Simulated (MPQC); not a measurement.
# One shape, several levels: GeO (SMILES [O]=[Ge])

Wanted: a comparison of 5 runs (HF/STO-3G, HF/def2-SVP, PBE0/def2-SVP, SVWN5/6-31G*, B3LYP/def2-TZVP) of GeO. 

The results are computed with MPQC 2.3.1.

2 further runs of the same task are left out: 2 that didn't finish.

### Step 1. Starting point

GeO: 2 atoms, total charge 0, spin state singlet. SMILES: `[O]=[Ge]`. Geometry: a GFN2-xTB relaxation, a rough one for these elements and not checked as a minimum.

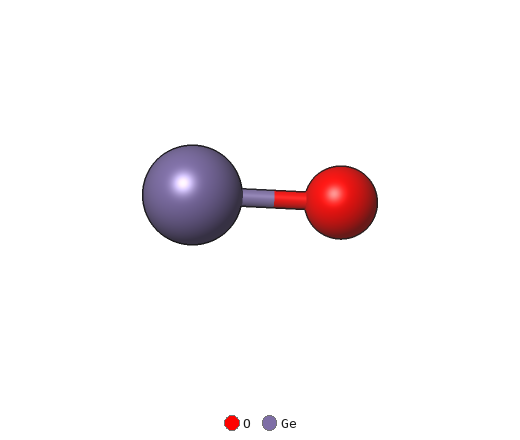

The structure, seen from a chosen angle (oxygen red, germanium purple).

### Step 2. Energy and gradient at HF/STO-3G (run 1)

The input, job.in:

```
% GeO
molecule<Molecule>: (
  symmetry = c1
  unit = angstrom
  { atoms geometry } = {
    O  [ 0.000000 0.000000 0.000000 ]
    Ge [ 0.000000 0.000000 1.576490 ]
  }
)
basis<GaussianBasisSet>: (
  name = "STO-3G"
  molecule = $:molecule
  basisdir = "."
  puream = yes
)
mpqc: (
  checkpoint = no
  savestate = no
  restart = no
  do_energy = yes
  do_gradient = yes
  optimize = no
  mole<CLHF>: (
    molecule = $:molecule
    basis = $:basis
    total_charge = 0
    memory = 1000000000
    print_evals = yes
    maxiter = 120
    value_accuracy = 1e-08
    guess_wavefunction<CLHF>: (
      molecule = $:molecule
      total_charge = 0
      memory = 1000000000
      value_accuracy = 1e-3
      basis<GaussianBasisSet>: (
        name = "STO-3G"
        molecule = $:molecule
      )
    )
  )
)
```

The basis set STO-3G is read from a file made from the Basis Set Exchange's data (not shown).

Run with:

```
$ mpqc job.in > job.out
```

What it wrote:

```text
MPQC: Massively Parallel Quantum Chemistry
[...]
      CLSCF::init: total charge = 0
[...]
      nbasis = 23
[...]
      iter     1 energy = -2124.8869839580 delta = 5.75035e-01
[...]
  LUMO is    21   A =   0.239699
  total scf energy = -2125.5593122995
[...]
Value of the MolecularEnergy: -2125.5593122995
  Gradient of the MolecularEnergy:
      1   -0.0000000000
      2    0.0000000000
      3   -0.1254347276
      4    0.0000000000
      5   -0.0000000000
      6    0.1254347276
  Function Parameters:
    value_accuracy    = 4.250565e-09 (1.000000e-08) (computed)
    gradient_accuracy = 4.250565e-07 (1.000000e-06) (computed)
    hessian_accuracy  = 0.000000e+00 (1.000000e-04)
[...]
      symmetry = c1
[...]
```

Run time: 0.2 s. Hardware: 1 thread of Arm Neoverse V2, shared host.

### Step 3. Energy and gradient at HF/def2-SVP (run 2)

The input, job.in:

```
% emacs should use -*- KeyVal -*- mode
molecule<Molecule>: (
    symmetry = c1
    unit = angstrom
    { atoms geometry } = {
        O  [ 0.000000     0.000000     0.000000 ]
        Ge [ 0.000000     0.000000     1.576490 ]
    }
)
basis<GaussianBasisSet>: (
    name = "def2-SVP"
    molecule = $:molecule
    basisdir = "."
    puream = yes
)
mpqc: (
    checkpoint = no
    savestate = no
    restart = no
    do_energy = yes
    do_gradient = yes
    optimize = no
    mole<CLHF>: (
        molecule = $:molecule
        basis = $:basis
        total_charge = 0
        memory = 1000000000
        print_evals = yes
        maxiter = 120
        value_accuracy = 1e-08
        guess_wavefunction<CLHF>: (
            molecule = $:molecule
            total_charge = 0
            memory = 1000000000
            value_accuracy = 1e-3
            basis<GaussianBasisSet>: (
                name = "STO-3G"
                molecule = $:molecule
            )
        )
    )
)
```

The basis set def2-SVP is read from a file made from the Basis Set Exchange's data (not shown).

Run with:

```
$ mpqc -o job.out job.in
```

What it wrote:

```text
MPQC: Massively Parallel Quantum Chemistry
[...]
      CLSCF::init: total charge = 0
[...]
      nbasis = 23
[...]
      iter     1 energy = -2124.8869839580 delta = 5.75035e-01
[...]
  LUMO is    21   A =   0.049060
  total scf energy = -2149.8879109159
[...]
Value of the MolecularEnergy: -2149.8879109159
  Gradient of the MolecularEnergy:
      1    0.0000000000
      2    0.0000000000
      3    0.0212250841
      4   -0.0000000000
      5   -0.0000000000
      6   -0.0212250841
  Function Parameters:
    value_accuracy    = 2.277538e-09 (1.000000e-08) (computed)
    gradient_accuracy = 2.277538e-07 (1.000000e-06) (computed)
    hessian_accuracy  = 0.000000e+00 (1.000000e-04)
[...]
      symmetry = c1
[...]
```

Wall time 0.9 s (1 thread of Arm Neoverse V2, shared host).

Run 3 isn't shown in full; the table further down has it.

### Step 4. Energy and gradient at SVWN5/6-31G(d) (spherical functions) (run 4)

The input, run.in:

```
% GeO
molecule<Molecule>: (
   symmetry = c1
   unit = angstrom
   { atoms geometry } = {
      O  [ 0.000000 0.000000 0.000000 ]
      Ge [ 0.000000 0.000000 1.576490 ]
   }
)
basis<GaussianBasisSet>: (
   name = "6-31G*"
   molecule = $:molecule
   basisdir = "."
   puream = yes
)
mpqc: (
   checkpoint = no
   savestate = no
   restart = no
   do_energy = yes
   do_gradient = yes
   optimize = no
   mole<CLKS>: (
      molecule = $:molecule
      basis = $:basis
      total_charge = 0
      memory = 1000000000
      print_evals = yes
      maxiter = 120
      value_accuracy = 1e-08
      functional<StdDenFunctional>: ( name = "SVWN5" )
      integrator<RadialAngularIntegrator>: ( grid = xfine )
      guess_wavefunction<CLHF>: (
         molecule = $:molecule
         total_charge = 0
         memory = 1000000000
         value_accuracy = 1e-3
         basis<GaussianBasisSet>: (
            name = "STO-3G"
            molecule = $:molecule
         )
      )
   )
)
```

The basis set 6-31G* is read from a file made from the Basis Set Exchange's data (not shown).

Run with:

```
$ mpqc run.in > run.out
```

What it wrote:

```text
MPQC: Massively Parallel Quantum Chemistry
[...]
      CLSCF::init: total charge = 0
[...]
      nbasis = 23
[...]
      iter     1 energy = -2124.8869839580 delta = 5.75035e-01
[...]
  WARNING: BeckeIntegrationWeight usually uses the atomic maximum
           probability radius, however this is not available for
[...]
  Integrated electron density error = 0.011564215155
  iter     1 energy = -2145.8914085055 delta = 2.74548e-01
[...]
  Integrated electron density error = -0.000000048580
  iter    16 energy = -2148.2648307817 delta = 1.30441e-06
  Integrated electron density error = -0.000000048585
  iter    17 energy = -2148.2648307818 delta = 4.82363e-07
  Integrated electron density error = -0.000000048581
  iter    18 energy = -2148.2648307818 delta = 1.07019e-08
[...]
  LUMO is    21   A =  -0.101145
  total scf energy = -2148.2648307818
[...]
  Integrated electron density error = -0.000000054120
  Total Gradient:
[...]
Value of the MolecularEnergy: -2148.2648307818
  Gradient of the MolecularEnergy:
      1    0.0000000000
      2    0.0000000000
      3    0.0609005654
      4   -0.0000000000
      5   -0.0000000000
      6   -0.0609005654
  Closed Shell Kohn-Sham (CLKS) Parameters:
    Function Parameters:
      value_accuracy    = 9.849406e-09 (1.000000e-08) (computed)
      gradient_accuracy = 9.849406e-07 (1.000000e-06) (computed)
      hessian_accuracy  = 0.000000e+00 (1.000000e-04)
[...]
        symmetry = c1
[...]
```

Wall time 4.8 s (1 thread of Arm Neoverse V2, shared host).

### Step 5. Energy and forces at B3LYP/def2-TZVP (run 5)

The input, input.in:

```
molecule<Molecule>: (
    symmetry = c1
    unit = angstrom
    { atoms geometry } = {
        O  [ 0.000000       0.000000       0.000000 ]
        Ge [ 0.000000       0.000000       1.576490 ]
    }
)
basis<GaussianBasisSet>: (
    name = "def2-TZVP"
    molecule = $:molecule
    basisdir = "."
    puream = yes
)
mpqc: (
    checkpoint = no
    savestate = no
    restart = no
    do_energy = yes
    do_gradient = yes
    optimize = no
    mole<CLKS>: (
        molecule = $:molecule
        basis = $:basis
        total_charge = 0
        memory = 1000000000
        print_evals = yes
        maxiter = 120
        value_accuracy = 1e-08
        functional<StdDenFunctional>: ( name = "B3LYP" )
        integrator<RadialAngularIntegrator>: ( grid = xfine )
        guess_wavefunction<CLHF>: (
            molecule = $:molecule
            total_charge = 0
            memory = 1000000000
            value_accuracy = 1e-3
            basis<GaussianBasisSet>: (
                name = "3-21G"
                molecule = $:molecule
            )
        )
    )
)
```

The basis set def2-TZVP is read from a file made from the Basis Set Exchange's data (not shown).

Run with:

```
$ mpqc -o input.out input.in
```

What it wrote:

```text
MPQC: Massively Parallel Quantum Chemistry
[...]
      CLSCF::init: total charge = 0
[...]
      nbasis = 32
[...]
      iter     1 energy = -2127.7555588107 delta = 4.46626e-01
[...]
  WARNING: BeckeIntegrationWeight usually uses the atomic maximum
           probability radius, however this is not available for
[...]
  Integrated electron density error = 0.020291004402
  iter     1 energy = -2145.4187123041 delta = 1.73602e+00
[...]
  Integrated electron density error = 0.000000417614
  iter    19 energy = -2152.3078288613 delta = 1.67452e-06
  Integrated electron density error = 0.000000417616
  iter    20 energy = -2152.3078288614 delta = 4.05525e-07
  Integrated electron density error = 0.000000417617
  iter    21 energy = -2152.3078288614 delta = 8.11344e-08
[...]
  LUMO is    21   A =  -0.077485
  total scf energy = -2152.3078288614
[...]
  Integrated electron density error = 0.000000415846
  Total Gradient:
[...]
Value of the MolecularEnergy: -2152.3078288614
  Gradient of the MolecularEnergy:
      1   -0.0000000001
      2   -0.0000000001
      3    0.0615433182
      4    0.0000000001
      5    0.0000000001
      6   -0.0615433182
  Closed Shell Kohn-Sham (CLKS) Parameters:
    Function Parameters:
      value_accuracy    = 8.898348e-09 (1.000000e-08) (computed)
      gradient_accuracy = 8.898348e-07 (1.000000e-06) (computed)
      hessian_accuracy  = 0.000000e+00 (1.000000e-04)
[...]
        symmetry = c1
[...]
```

Run time: 35 s. Hardware: 1 thread of Arm Neoverse V2, shared host; peak memory 0.5 GiB.

### Step 6. The series

| run | level | starting guess | integration grid | energy (Eh) | HOMO energy (eV) | LUMO energy (eV) | HOMO–LUMO gap (eV) | wall time |
| --- | --- | --- | --- | --- | --- | --- | --- | --- |
| 1 | HF/STO-3G | STO-3G | – | -2125.559312 | -7.74 | 6.52 | 14.26 | 0.2 s |
| 2 | HF/def2-SVP | STO-3G | – | -2149.887911 | -11.54 | 1.33 | 12.88 | 0.9 s |
| 3 | PBE0/def2-SVP | huckel STO-3G | xfine | -2151.556773 | -8.45 | -1.71 | 6.74 | 13 s |
| 4 | SVWN5/6-31G* (spherical functions) | STO-3G | xfine | -2148.264831 | -7.31 | -2.75 | 4.56 | 4.8 s |
| 5 | B3LYP/def2-TZVP | 3-21G | xfine | -2152.307829 | -8.26 | -2.11 | 6.16 | 35 s |

### Step 7. Outcome

| quantity | value |
| --- | --- |
| run 5: total energy | -2152.30783 Eh |
| run 5: HOMO energy | -8.26 eV |
| run 5: LUMO energy | -2.11 eV |
| run 5: HOMO–LUMO gap | 6.16 eV |
| run 5: largest force on an atom | 3.165 eV/Å |

The HOMO–LUMO gap runs from 4.56 eV (SVWN5/6-31G*) to 14.26 eV (HF/STO-3G). The two ends differ in method and basis. Totals of different functionals can't be ranked against each other. In run 1 the basis is minimal, so the values are rough. All runs together took 53 s, the longest 35 s.
